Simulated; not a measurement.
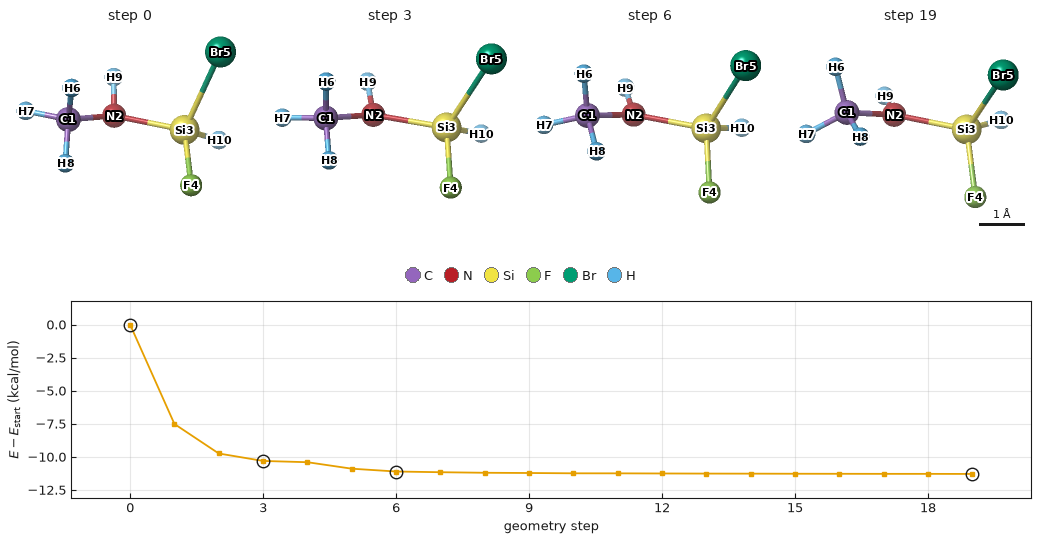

Frames of a relaxation of CH$_{5}$BrFNSi (coarse preliminary run), marked on the history of the run. A ball-and-stick model, seen at a tilt.

The start comes from a force field.

Method: RKS PBE-D4/def2-SVP. Set-up: force threshold 0.03 eV/Å; at most 200 steps.

### Describe the path.

Over 19 geometry steps the energy falls by 11.3 kcal/mol. Largest force component: 2.6 eV/Å at the start, 0.018 eV/Å at the end. The forces were under the threshold at step 14 (counted from 0), but the run went on from there. The largest move after the best rigid fit is that of H8, 0.86 Å. By element the largest moves are H 0.86 Å, Br 0.78 Å, F 0.52 Å, C 0.19 Å, Si 0.06 Å, N 0.03 Å. Near-neighbour distances that change, for instance: C1–N2 1.386 → 1.455 Å, Si3–F4 1.568 → 1.635 Å, N2–H9 0.977 → 1.023 Å, N2–Si3 1.672 → 1.711 Å. Among the angles between lasting bonds that change: Si3–N2–H9 106.3° → 116.7°, C1–N2–H9 109.8° → 115.1°, F4–Si3–Br5 108.6° → 103.5°. Cost: 31 s on 4 threads of Arm Neoverse V1, with other jobs on the host. From step 0 to 3: Br5 moves most (0.35 Å), energy −10.3 kcal/mol. From step 3 to 6: H8 moves most (0.32 Å), energy −0.80 kcal/mol. From step 6 to 19: H8 moves most (0.39 Å), energy −0.18 kcal/mol.

```csv
step,"E − E(0), kcal/mol","largest force component, eV/Å"
0,0.00,2.6480
1,-7.51,1.3024
2,-9.74,0.6008
3,-10.31,0.3381
4,-10.40,0.5480
5,-10.89,0.1512
6,-11.10,0.1064
7,-11.16,0.0467
8,-11.20,0.0784
9,-11.22,0.2054
10,-11.24,0.0944
11,-11.24,0.0819
12,-11.25,0.0837
13,-11.26,0.0324
14,-11.27,0.0274
15,-11.27,0.0196
16,-11.28,0.0582
17,-11.28,0.0304
18,-11.28,0.0221
19,-11.29,0.0176
```
